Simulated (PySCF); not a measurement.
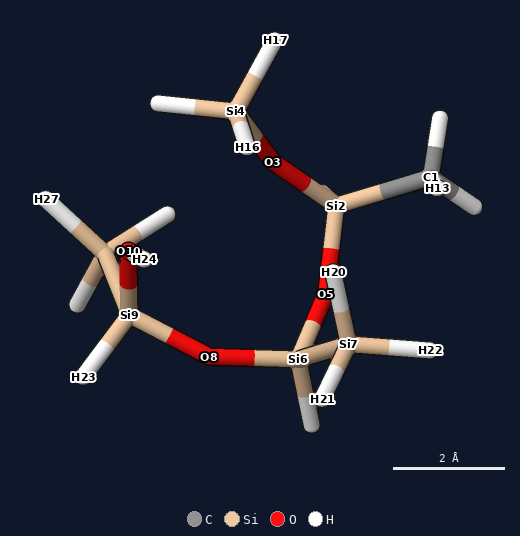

Fig. 1: The input geometry (stick view, seen at a tilt; atoms are numbered from 1 in the order of the input). Bond lengths as drawn: C–H 1.09 Å, C–Si 1.89 Å, H–O 0.95 Å, H–Si 1.46 to 1.48 Å, O–Si 1.62 to 1.63 Å and Si–Si 2.29 Å.

CH16O4Si6: NMR shielding calculation

System: CH16O4Si6.
Method: GIAO PBE0/6-31G* NMR shielding, non-relativistic, gas phase (PySCF 2.14.0).

The geometry comes from this level: GFN2-xTB. Figures and captions count atoms from 1; the log counts them from 0 in places.

Output
```
coarse grid: 25096 points
cycle   1  E = -2084.4208051560  dE =  1.195e+00  |g| = 1.356e+00  |ddm| = 4.706e+00
cycle   2  E = -2083.9118901657  dE =  5.089e-01  |g| = 2.094e+00  |ddm| = 2.837e+00
cycle   3  E = -2084.7648841794  dE = -8.530e-01  |g| = 1.307e-01  |ddm| = 1.972e+00
cycle   4  E = -2084.7680299946  dE = -3.146e-03  |g| = 7.104e-02  |ddm| = 2.030e-01
cycle   5  E = -2084.7692030811  dE = -1.173e-03  |g| = 1.615e-02  |ddm| = 6.754e-02
cycle   6  E = -2084.7692550874  dE = -5.201e-05  |g| = 3.917e-03  |ddm| = 1.665e-02
cycle   7  E = -2084.7692582058  dE = -3.118e-06  |g| = 9.732e-04  |ddm| = 4.037e-03
final grid: 213552 points
cycle   8  E = -2084.6292475082  dE = -1.461e-05  |g| = 1.018e-02  |ddm| = 2.243e-02
cycle   9  E = -2084.6292255366  dE =  2.197e-05  |g| = 1.470e-02  |ddm| = 1.889e-02
cycle  10  E = -2084.6292688700  dE = -4.333e-05  |g| = 9.147e-04  |ddm| = 1.149e-02
cycle  11  E = -2084.6292690699  dE = -1.999e-07  |g| = 1.073e-04  |ddm| = 9.380e-04
cycle  12  E = -2084.6292690721  dE = -2.246e-09  |g| = 6.272e-05  |ddm| = 1.791e-04
cycle  13  E = -2084.6292690730  dE = -8.158e-10  |g| = 2.016e-05  |ddm| = 7.361e-05
```

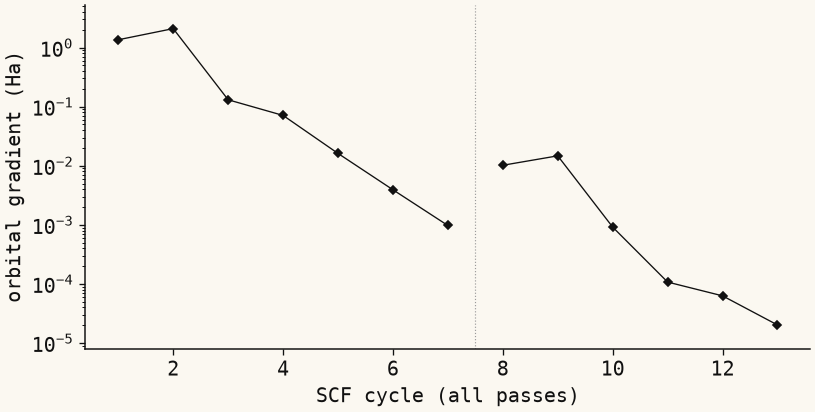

Fig. 2: Convergence of the self-consistent field: orbital gradient against the SCF cycle. The dotted line marks the change from a coarse to the final integration grid. The first 7 cycles use a coarse grid, the final grid takes over at cycle 8, and the field converges after 13 cycles in all.

```
converged SCF energy = -2084.6292690730

GIAO shielding tensors (ppm)
atom      isotropic    diamagn.    paramagn.     s11        s22        s33       span
  0 C      193.963     254.453     -60.490    188.282    189.623    203.985     15.703
  1 Si     434.736     886.101    -451.365    421.693    423.441    459.076     37.383
  2 O      288.206     401.496    -113.290    234.754    294.218    335.645    100.891
  3 Si     431.754     885.208    -453.454    400.882    411.159    483.221     82.339
  4 O      227.375     401.858    -174.483    174.700    216.895    290.532    115.832
  5 Si     422.006     884.396    -462.390    402.745    419.897    443.376     40.632
  6 Si     505.324     885.375    -380.051    498.529    501.623    515.821     17.291
  7 O      221.174     402.124    -180.950    186.788    234.192    242.541     55.752
  8 Si     412.359     882.865    -470.506    391.202    402.688    443.186     51.984
  9 O      269.340     396.890    -127.549    227.719    268.426    311.875     84.156
 10 Si     503.708     884.347    -380.639    495.764    504.644    510.716     14.952
 11 H       32.356      30.440       1.916     28.123     29.812     39.132     11.009
 12 H       32.283      34.191      -1.908     28.017     31.500     37.333      9.316
 13 H       32.401      30.686       1.715     27.871     30.024     39.308     11.437
 14 H       26.965      32.421      -5.456     23.129     24.927     32.839      9.710
 15 H       26.914      35.661      -8.747     24.050     26.230     30.462      6.412
 16 H       26.940      31.267      -4.328     22.954     25.327     32.537      9.583
 17 H       26.848      33.299      -6.451     23.230     26.508     30.805      7.575
 18 H       26.461      29.819      -3.358     22.963     23.583     32.838      9.875
 19 H       28.662      35.255      -6.593     25.519     28.289     32.177      6.658
 20 H       28.962      30.743      -1.781     25.435     26.754     34.696      9.261
 21 H       28.957      31.108      -2.151     25.336     27.243     34.292      8.956
 22 H       26.298      28.392      -2.094     22.350     23.701     32.843     10.493
 23 H       30.330      33.252      -2.922     23.687     26.118     41.184     17.496
 24 H       28.509      34.161      -5.653     24.142     28.612     32.772      8.630
 25 H       28.870      29.608      -0.738     25.678     26.257     34.675      8.997
 26 H       28.708      30.409      -1.701     25.368     26.660     34.097      8.729
```

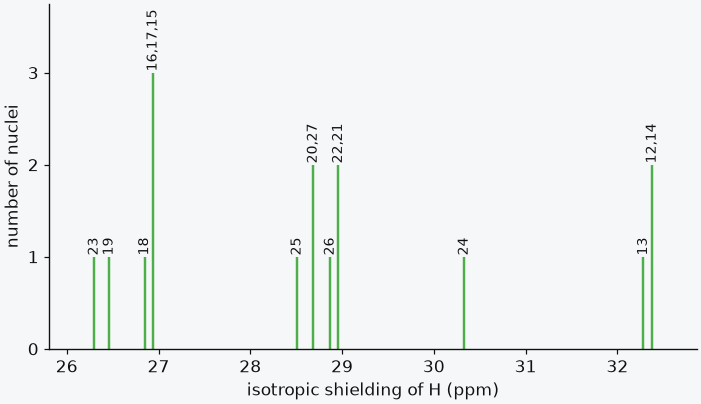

Fig. 3: Isotropic shieldings of the hydrogen nuclei in this fixed geometry, labelled by atom number; shielding grows to the right, so chemical shift grows to the left. The least shielded is H23 (26.3 ppm), the most shielded H14 (32.4 ppm).

This output came from the following input.

Input
```
{"job": {"xc": "PBE0", "basis": "6-31G*", "kind": "nmr", "pop": false}, "charge": 0, "multiplicity": 1}
C      2.479448    -0.646048    -2.160922
Si     1.118329     0.515599    -1.545303
O      1.342940     0.856572     0.021099
Si     1.942966     0.742039     1.519696
O     -0.316916    -0.202289    -1.742233
Si    -1.472680    -1.148420    -1.093762
Si    -0.525704    -3.061177    -0.258961
O     -2.198757    -0.380617     0.130195
Si    -2.258494     0.707274     1.346388
O     -1.122536     0.354445     2.460036
Si    -1.759840     2.839883     0.681286
H      2.336971    -0.902991    -3.205765
H      2.498090    -1.573833    -1.593055
H      3.456225    -0.182245    -2.066469
H      1.011737     1.798558    -2.227253
H      1.647074    -0.594626     2.045155
H      3.397370     0.902428     1.403686
H      1.334123     1.832857     2.268835
H     -2.474808    -1.153020    -2.159187
H      0.540523    -2.843090     0.739844
H     -1.493379    -3.933382     0.427277
H      0.098008    -3.902327    -1.292861
H     -3.576801     0.356780     1.896257
H     -1.006269    -0.523576     2.815507
H     -0.672002     2.981094    -0.292142
H     -2.931563     3.491252     0.067150
H     -1.413953     3.695284     1.827665
```

The first line tells a small driver script what to run in PySCF; the rest is the geometry in Å.

Launched with:
```bash
OMP_NUM_THREADS=1 python <driver script> task.json out
```

Results in brief

```json
{"quantity": "outcome", "value": "converged"}
{"quantity": "total energy", "value": "−2084.629269 hartree"}
{"quantity": "HOMO", "value": "−7.76 eV"}
{"quantity": "LUMO", "value": "−0.08 eV"}
{"quantity": "dipole moment", "value": "1.69 D"}
{"quantity": "isotropic shielding, C", "value": "194.0 ppm"}
{"quantity": "isotropic shielding, Si", "value": "412.4 to 505.3 ppm"}
{"quantity": "isotropic shielding, O", "value": "221.2 to 288.2 ppm"}
{"quantity": "isotropic shielding, H", "value": "26.3 to 32.4 ppm"}
{"quantity": "hardware", "value": "1 CPU thread, shared host"}
{"quantity": "wall time", "value": "56 s"}
{"quantity": "peak memory", "value": "1.3 GiB"}
```

Hardware used: one thread of AMD EPYC 7B13. The machine was shared with other jobs.
